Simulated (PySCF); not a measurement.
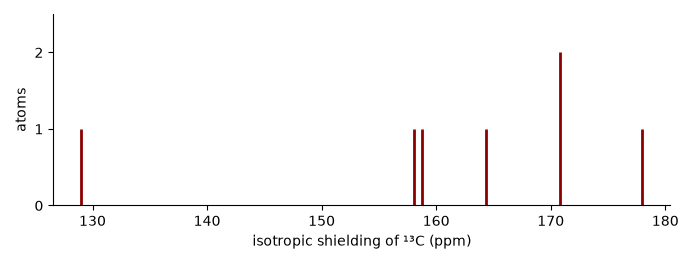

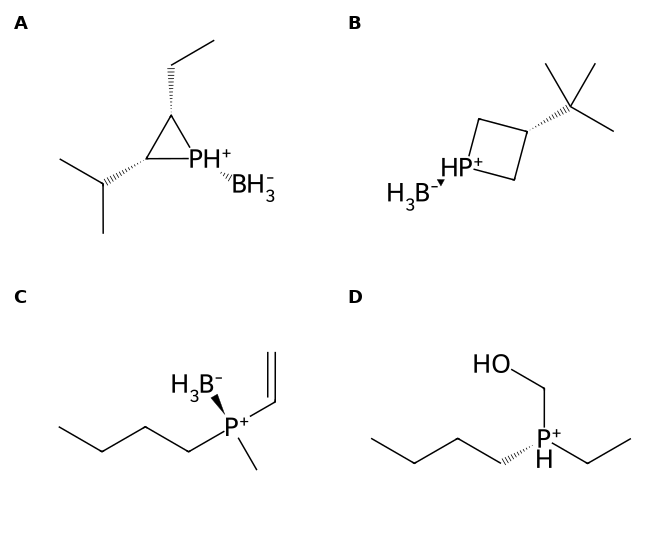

The sticks are computed shieldings of one of the molecules, for one fixed geometry (GFN2-xTB) with near-equal lines merged to their mean. Low shielding means a high chemical shift. Method: GIAO PBE0/pcSseg-1 NMR shielding, non-relativistic, gas phase (PySCF 2.14.0).

Question: Match the spectrum to a structure.

Answer: D, `CCCC[P@@H+](CC)CO`. Its 7 C atoms give lines at 129.0, 158.1, 158.8, 164.3, 170.8 (2 atoms), 178.0 ppm.

The geometry is semi-empirical. Around B, P such bond lengths and angles can be off by a tenth of an ångström or more and by several degrees, and values that hang on the shape move with them.

Cost: 4 timed runs behind this (PBE0/pcSseg-1 NMR shielding; inputs of 27 atoms) took 2.5 to 3.1 min of wall time each, on one thread (processor not recorded).
